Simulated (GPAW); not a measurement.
# Screening of a field by B/Pt(100), part 2 of 2

How does B/Pt(100) screen a perpendicular field?

GPAW 26.7.0; GPAW, PAW setups; slab in vacuum, relaxation (the session's first sound run).

So far, dipole along the normal (e·Å): step 2 (relaxing the atoms) 0.0712; step 3 (the slab's potential) 0.0711; step 4 (field on) -0.0104.

## 5. In a field

Input file run.py:

```python
import json
import numpy as np
from ase import Atoms
from gpaw import GPAW, PW
from gpaw.external import ConstantElectricField

slab = Atoms(
    ['Pt', 'Pt', 'Pt', 'Pt', 'B'],
    positions=[
        [1.38593, 1.38593, 7.00000],
        [0.00000, 0.00000, 8.96000],
        [1.38593, 1.38593, 10.99716],
        [-0.00000, 0.00000, 13.20218],
        [1.38593, 1.38593, 13.89012]],
    cell=[[2.77186, 0.0, 0.0], [0.0, 2.77186, 0.0], [0.0, 0.0, 20.8792]],
    pbc=[True, True, False])

slab.calc = GPAW(mode=PW(500), xc='PBE', kpts={'size': (11, 11, 1), 'gamma': True},
                 occupations={'name': 'fermi-dirac', 'width': 0.1}, nbands='200%',
                 convergence={'density': 1e-05}, maxiter=200,
                 poissonsolver={'dipolelayer': 'xy'},
                 external=ConstantElectricField(-0.1, [0, 0, 1]),
                 symmetry={'tolerance': 1e-3}, txt='slab.txt')
result = {}
energy = slab.get_potential_energy()
fermi = slab.calc.get_fermi_level()
v = slab.calc.get_electrostatic_potential().mean((0, 1)) - fermi
n = slab.calc.get_pseudo_density().mean((0, 1))
L = slab.cell[2, 2]
z = np.arange(len(v)) * L / len(v)
low, high = slab.positions[:, 2].min(), slab.positions[:, 2].max()
below, above = np.interp([low - 4.8, high + 4.8], z, v)
slopes = [np.interp(x, z, np.gradient(v, z)) for x in (low - 4.8, high + 4.8)]
eps = np.array([[slab.calc.get_eigenvalues(k, s) for k in range(len(slab.calc.get_ibz_k_points()))]
                for s in range(slab.calc.get_number_of_spins())]) - fermi
top, bottom = eps[eps < 0].max(), eps[eps > 0].min()
dipole = slab.get_dipole_moment()[2]
print(f'energy {energy:.4f} eV, Fermi level {fermi:.4f} eV, dipole {dipole:.5f} e A')
print(f'potential 4.8 A off the faces, from the Fermi level: lower {below:.4f} eV, upper {above:.4f} eV')
print(f'slope of the potential there: lower {slopes[0]:.5f}, upper {slopes[1]:.5f} eV/A')
print(f'nearest levels on the mesh: {top:.4f} and {bottom:.4f} eV')
print('magnetic moment', round(slab.get_magnetic_moment(), 3))
result.update(energy=energy, fermi=fermi, dipole=dipole, below=below, above=above, slopes=slopes, edges=[top, bottom],
              z=z.tolist(), v=v.tolist(), n=n.tolist(), positions=slab.positions.tolist(),
              forces=slab.get_forces(apply_constraint=False).tolist(), moments=slab.get_magnetic_moments().tolist())
json.dump(result, open('result.json', 'w'))
```

On the command line:

```
$ OMP_NUM_THREADS=1 OPENBLAS_NUM_THREADS=1 python run.py
```

What it wrote:

```text
energy -30.2389 eV, Fermi level 2.3233 eV, dipole 0.03033 e A
potential 4.8 A off the faces, from the Fermi level: lower 5.1387 eV, upper 4.4244 eV
slope of the potential there: lower -0.00020, upper 0.00013 eV/A
nearest levels on the mesh: -0.0216 and 0.0087 eV
magnetic moment 0.0
```

Elapsed: 7.6 min, on 1 thread of Arm Neoverse V2, shared host; peak memory 0.54 GiB.

This step gave:

```
dipole along the normal                                         : 0.03033 e·Å
levels nearest the Fermi level on the mesh                      : -0.02160, 0.008704 eV from the Fermi level
potential below the slab, the applied field's own ramp left out : 5.139 eV from the Fermi level
potential above the slab, the applied field's own ramp left out : 4.424 eV from the Fermi level
```

The electrostatic potential energy of an electron (without an applied field's), less the Fermi level, planar mean oscillates, so the rows of the table below give means over windows of 2 Å about each position, cut where the curve ends. Its maxima inside the range that stand out by 2 % of the span (Å: eV): 8.0: -2.81, 10.0: -1.91, 12.1: -0.866. Its minima: 7.0: -22.7, 9.0: -22.9, 11.0: -22.6, 13.2: -27.1.

Table of electrostatic potential energy of an electron (without an applied field's), less the Fermi level, planar mean by z; means over each step:

```csv
z (Å),"electrostatic potential energy of an electron (without an applied field's), less the Fermi level, planar mean (eV)"
0,5.07
2,5.14
4,5.10
6,-3.48
8,-12.3
10,-11.2
12,-9.76
14,-13.1
16,4.18
18,4.42
20,4.45
```

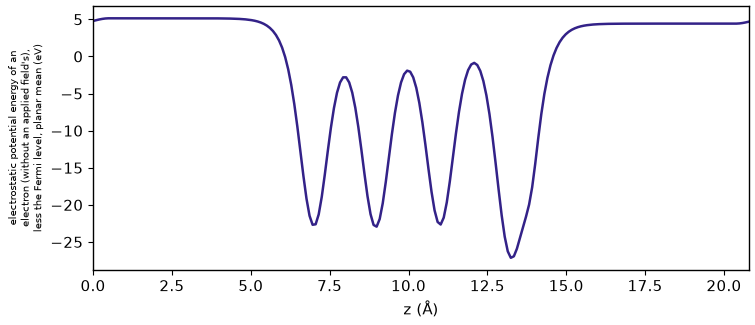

Electrostatic potential energy of an electron (without an applied field's), less the Fermi level, planar mean against z.

Force by atom:

```csv
atom,x (eV/Å),y (eV/Å),z (eV/Å),size
Pt1,0.0000,0.0000,-0.0680,0.0680
Pt2,0.0000,0.0000,0.0952,0.0952
Pt3,0.0000,0.0000,-0.0263,0.0263
Pt4,0.0000,0.0000,0.0022,0.0022
B5,0.0000,0.0000,-0.0020,0.0020
```

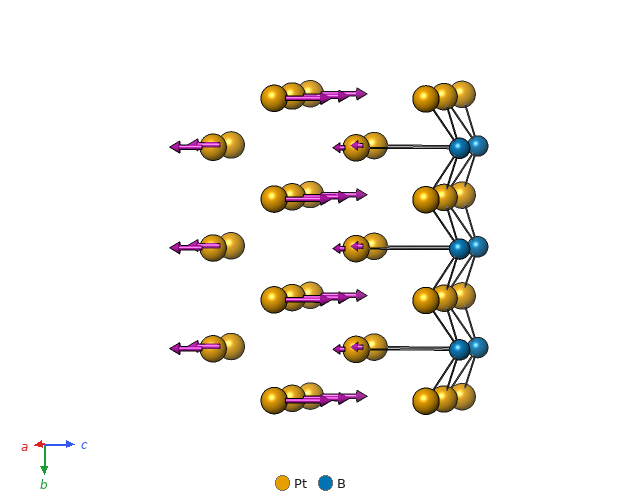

Force as arrows, the longest 0.0952 eV/Å. 2×3×1 cells are drawn. Some periodic images of atoms are drawn too.

The dipole is now 0.0303 e Å, against 0.071 in the run without a field.

## 6. Field on

Changes to run.py since step 5:

```diff
@@ -21,3 +21,3 @@
                  poissonsolver={'dipolelayer': 'xy'},
-                 external=ConstantElectricField(-0.1, [0, 0, 1]),
+                 external=ConstantElectricField(-0.05, [0, 0, 1]),
                  symmetry={'tolerance': 1e-3}, txt='slab.txt')
```

What it wrote:

```text
energy -30.2410 eV, Fermi level 2.3182 eV, dipole 0.05062 e A
potential 4.8 A off the faces, from the Fermi level: lower 5.3865 eV, upper 4.1943 eV
slope of the potential there: lower -0.00022, upper 0.00011 eV/A
nearest levels on the mesh: -0.0218 and 0.0084 eV
magnetic moment 0.0
```

Wall time 7.4 min (1 thread); peak memory 0.54 GiB.

## 7. Field on

Changes to run.py since step 6:

```diff
@@ -21,3 +21,3 @@
                  poissonsolver={'dipolelayer': 'xy'},
-                 external=ConstantElectricField(-0.05, [0, 0, 1]),
+                 external=ConstantElectricField(0.05, [0, 0, 1]),
                  symmetry={'tolerance': 1e-3}, txt='slab.txt')
```

What it wrote:

```text
energy -30.2482 eV, Fermi level 2.3080 eV, dipole 0.09140 e A
potential 4.8 A off the faces, from the Fermi level: lower 5.8851 eV, upper 3.7325 eV
slope of the potential there: lower -0.00027, upper 0.00008 eV/A
nearest levels on the mesh: -0.0219 and 0.0081 eV
magnetic moment 0.0
```

Elapsed: 8 min, on 1 thread; peak memory 0.54 GiB.

## 8. Field on

Changes to run.py since step 7:

```diff
@@ -21,3 +21,3 @@
                  poissonsolver={'dipolelayer': 'xy'},
-                 external=ConstantElectricField(0.05, [0, 0, 1]),
+                 external=ConstantElectricField(0.1, [0, 0, 1]),
                  symmetry={'tolerance': 1e-3}, txt='slab.txt')
```

What it wrote:

```text
energy -30.2534 eV, Fermi level 2.3023 eV, dipole 0.11171 e A
potential 4.8 A off the faces, from the Fermi level: lower 6.1343 eV, upper 3.5034 eV
slope of the potential there: lower -0.00031, upper 0.00007 eV/A
nearest levels on the mesh: -0.0221 and 0.0079 eV
magnetic moment 0.0
```

It took 8.6 min on 1 thread; peak memory 0.54 GiB.

The electrostatic potential energy of an electron (without an applied field's), less the Fermi level, planar mean oscillates, so the rows of the table below give means over windows of 2.13 Å about each position, cut where the curve ends. Its maxima inside the range that stand out by 2 % of the span (Å: eV): 1.4: 6.13, 7.9: -2.31, 10.0: -1.82, 12.1: -1.19. Its minima: 7.0: -22.0, 9.0: -22.6, 11.0: -22.8, 13.2: -27.7.

Electrostatic potential energy of an electron (without an applied field's), less the Fermi level, planar mean against z; means over each step:

```csv
z (Å),"electrostatic potential energy of an electron (without an applied field's), less the Fermi level, planar mean (eV)"
1.06,6.02
3.19,6.13
5.32,4.06
7.46,-11.2
9.58,-11.4
11.71,-10.7
13.84,-15.1
15.97,3.22
18.11,3.50
20.23,3.59
```

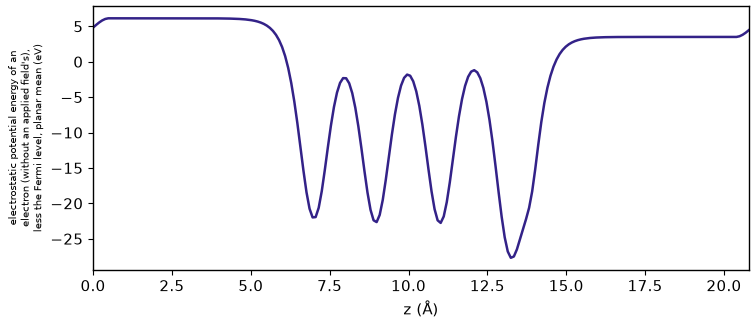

Electrostatic potential energy of an electron (without an applied field's), less the Fermi level, planar mean against z.

The dipole is now 0.112 e Å, against 0.071 in the run without a field.

## 9. Field on

Changes to run.py since step 8:

```diff
@@ -21,3 +21,3 @@
                  poissonsolver={'dipolelayer': 'xy'},
-                 external=ConstantElectricField(0.1, [0, 0, 1]),
+                 external=ConstantElectricField(0.2, [0, 0, 1]),
                  symmetry={'tolerance': 1e-3}, txt='slab.txt')
```

What it wrote:

```text
energy -30.2667 eV, Fermi level 2.2907 eV, dipole 0.15244 e A
potential 4.8 A off the faces, from the Fermi level: lower 6.6349 eV, upper 3.0448 eV
slope of the potential there: lower -0.00039, upper 0.00005 eV/A
nearest levels on the mesh: -0.0223 and 0.0075 eV
magnetic moment 0.0
```

The job ended after 9.7 min (1 thread; peak memory 0.54 GiB).

The dipole is now 0.152 e Å, against 0.071 in the run without a field.

## 10. Field on

Changes to run.py since step 9:

```diff
@@ -21,3 +21,3 @@
                  poissonsolver={'dipolelayer': 'xy'},
-                 external=ConstantElectricField(0.2, [0, 0, 1]),
+                 external=ConstantElectricField(0.3, [0, 0, 1]),
                  symmetry={'tolerance': 1e-3}, txt='slab.txt')
```

What it wrote:

```text
energy -30.2841 eV, Fermi level 2.2781 eV, dipole 0.19313 e A
potential 4.8 A off the faces, from the Fermi level: lower 7.1368 eV, upper 2.5884 eV
slope of the potential there: lower -0.00045, upper 0.00004 eV/A
nearest levels on the mesh: -0.0225 and 0.0071 eV
magnetic moment 0.0
```

Run time: 11 min. Hardware: 1 thread; peak memory 0.54 GiB.

The electrostatic potential energy of an electron (without an applied field's), less the Fermi level, planar mean oscillates, so the rows of the table below give means over windows of 2.13 Å about each position, cut where the curve ends. Its maxima inside the range that stand out by 2 % of the span (Å: eV): 1.4: 7.14, 7.9: -1.81, 10.0: -1.72, 12.1: -1.52. Its minima: 7.0: -21.3, 9.0: -22.4, 11.0: -22.9, 13.2: -28.3.

The electrostatic potential energy of an electron (without an applied field's), less the Fermi level, planar mean by z; means over each step:

```csv
z (Å),"electrostatic potential energy of an electron (without an applied field's), less the Fermi level, planar mean (eV)"
1.06,6.93
3.19,7.13
5.32,5.00
7.46,-10.6
9.58,-11.3
11.71,-11.0
13.84,-15.8
15.97,2.32
18.11,2.59
20.23,2.74
```

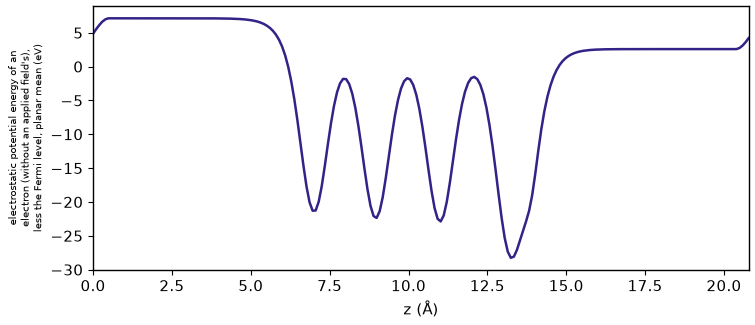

Electrostatic potential energy of an electron (without an applied field's), less the Fermi level, planar mean, plotted against z.

The dipole is now 0.193 e Å, against 0.071 in the run without a field.

## 11. The series

The members are put on one axis.

This step: induced dipole against applied field (GPAW 26.7.0).

Table of dipole along the normal by field:

```csv
field (V/Å),dipole along the normal (e·Å)
-0.200,-0.0104
-0.100,0.0303
-0.050,0.0506
0.000,0.0711
0.050,0.0914
0.100,0.112
0.200,0.152
0.300,0.193
```

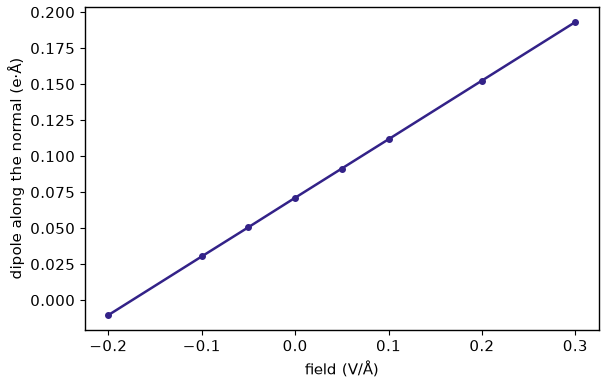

Dipole along the normal, plotted against field.

## 12. A changed run

One more run, with changed settings.

This step: GPAW, PAW setups; slab in vacuum (GPAW 26.7.0).

Changes to run.py since step 10:

```diff
@@ -4,3 +4,2 @@
 from gpaw import GPAW, PW
-from gpaw.external import ConstantElectricField
 
@@ -15,3 +14,3 @@
     cell=[[2.77186, 0.0, 0.0], [0.0, 2.77186, 0.0], [0.0, 0.0, 20.8792]],
-    pbc=[True, True, False])
+    pbc=[True, True, True])
 
@@ -19,5 +18,4 @@
                  occupations={'name': 'fermi-dirac', 'width': 0.1}, nbands='200%',
-                 convergence={'density': 1e-05}, maxiter=200,
+                 convergence={'density': 1e-05}, maxiter=75,
                  poissonsolver={'dipolelayer': 'xy'},
-                 external=ConstantElectricField(0.3, [0, 0, 1]),
                  symmetry={'tolerance': 1e-3}, txt='slab.txt')
```

What it wrote:

```text
AssertionError
```

Run time: 0.88 s. Hardware: 1 thread; peak memory 0.14 GiB.

The program refused the input before any cycle.

The fault put into the input: a dipole layer in a cell that repeats along the normal (pbc_z = true).

## 13. Outcome

```json
{"work function, upper and lower face": "3.963 and 5.636 eV", "dipole along the normal": "0.0711 e Å", "induced dipole per field": "0.407 e Å per V/Å", "out-of-plane polarisability per area, α/(ε0 A)": "9.59 Å"}
```

In words: The field induces 0.407 e Å per V/Å, a polarisable thickness α/(ε0 A) of 9.59 Å beside 6.89 Å between the outermost nuclei. A perfect conductor would give the distance between its two image planes; a dielectric of thickness t gives t(1 - 1/ε). The two faces differ by 1.7 eV, the step that the slab's dipole makes (e p/(ε0 A) gives 1.7 eV), so the dipole layer is needed. The induced dipole is linear in the field over this range. The cell of 7.68 Å² holds one B, started on one chosen site; other sites and coverages weren't tried. The in-plane lattice was kept as typed, which isn't the functional's own and leaves some strain; spin-orbit coupling and temperature are left out.

[Logs are printed without paths, hosts, clocks, repeated set-up lines and the standing remarks that a program may print on its own settings, such as how far it seeks lower states.]

[Hosts, paths, dates, database ids (printed as entryN), source tags and the programs' standing remarks are cut or masked in the printed files.]
